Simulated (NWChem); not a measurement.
**UPWB6K-D3(BJ)/6-31G(d)/SBKJC-VDZ (core potential, Cartesian functions) run of triplet InF**

We compute a structure relaxation of triplet InF. 

The calculation is run with NWChem 7.3.0.

## 1. The structure to begin with

InF: 2 atoms, total charge 0, spin state triplet. SMILES of the parent species: `[F][In]`. The shape comes from GFN2-xTB, which is rough for such elements, and wasn't checked as a minimum. That shape belongs to the parent species and isn't relaxed for this state. The run starts from this shape.

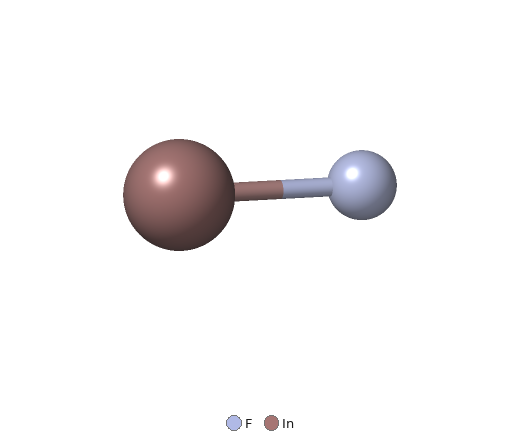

The structure, seen from a chosen angle (fluorine light blue, indium brown).

## 2. A structure relaxation at UPWB6K-D3(BJ)/6-31G(d)/SBKJC-VDZ (core potential, Cartesian functions)

The input, fin.nw:

```
start fin
title "FIn optimise"
memory stack 880 mb heap 220 mb global 1100 mb
charge 0

geometry units atomic noautosym
F   0.00000000  0.00000000  0.00000000
In  0.00000000  0.00000000  3.82762137
end

basis cartesian
* library 6-31G* except In
In library "sbkjc vdz ecp"
end

ecp
In library "sbkjc ecp"
end

dft
xc pwb6k
mult 3
disp vdw 4
grid fine
maxiter 150
print low
end

driver
maxiter 30
end

task dft optimize
```

Command:

```
$ nwchem fin.nw > fin.out
```

Standard output:

```text
[...]
 d= 0,ls=0.0,diis     1   -288.9013322736 -3.38D+02  1.97D-02  1.33D-01     0.8
[...]
         Total DFT energy =     -288.983077186629
[...]
@    0    -288.98307719  0.0D+00  0.02228  0.02228  0.00000  0.00000      8.6
[...]
         Total DFT energy =     -288.984116723429
[...]
@    1    -288.98469216 -1.6D-03  0.00629  0.00629  0.04967  0.08603     19.5
[...]
         Total DFT energy =     -288.984780136161
[...]
         Total DFT energy =     -288.984785843171
[...]
@    2    -288.98478584 -9.4D-05  0.00005  0.00005  0.00867  0.01501     28.3
[...]
 d= 0,ls=0.0,diis     2   -288.9847858512 -1.50D-09  1.19D-06  2.25D-09    29.6
[...]
         Total DFT energy =     -288.984785851179
      One electron energy =     -575.744336552824
           Coulomb energy =      262.688315143373
    Exchange-Corr. energy =      -27.206185414239
 Nuclear repulsion energy =       51.277576255232
    Dispersion correction =       -0.000155282720
[...]
      <S2> =      2.0051 (Exact =     2.0000)
[...]
         Total DFT energy =   -288.984785851179
                         DFT ENERGY GRADIENTS
    atom               coordinates                        gradient
                 x          y          z           x          y          z
   1 F       0.000000   0.000000  -3.162780   -0.000000   0.000000   0.000001
   2 In      0.000000   0.000000   0.523041    0.000000  -0.000000  -0.000001
[...]
@    3    -288.98478585 -8.0D-09  0.00000  0.00000  0.00007  0.00011     30.9
[...]
      Optimization converged
[...]
@    3    -288.98478585 -8.0D-09  0.00000  0.00000  0.00007  0.00011     30.9
[...]
```

Run time: 32 s. Hardware: 1 thread of AMD EPYC 7R43 (Zen 3), shared host; peak memory 0.11 GiB.

Step by step:

```tsv
step	energy from the first frame kept (eV)
0	0.0000
1	-0.0439
2	-0.0465
3	-0.0465
```

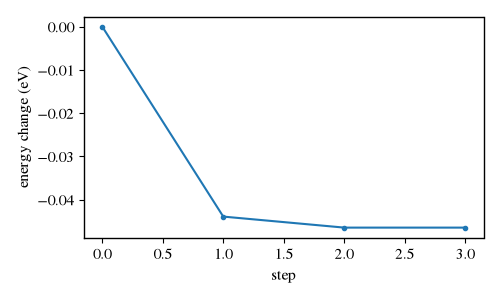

Energy along the run.

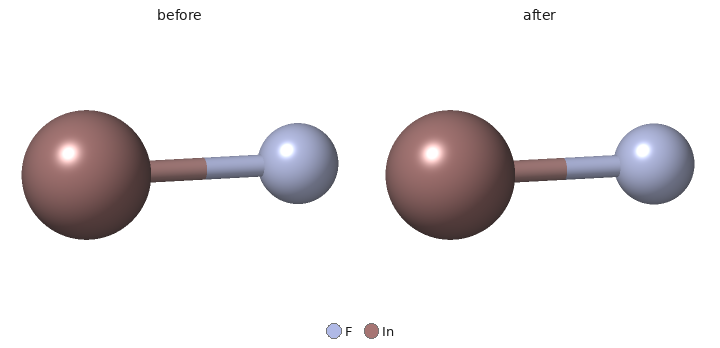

Before and after, at one scale.

After the run. Bond lengths: F1–In2 1.950 Å.

## 3. Results

Level: UPWB6K-D3(BJ)/6-31G*/SBKJC-VDZ (core potential, Cartesian functions).

```
               quantity          value
total energy at the end  -288.98479 Eh
            bond length        1.950 Å
      dispersion energy   -0.41 kJ/mol
                   ⟨S²⟩          2.005
```

What this shows: At the final geometry: Bond lengths: F1–In2 1.950 Å. The optimisation took 4 steps and changed the energy by -0.046 eV.
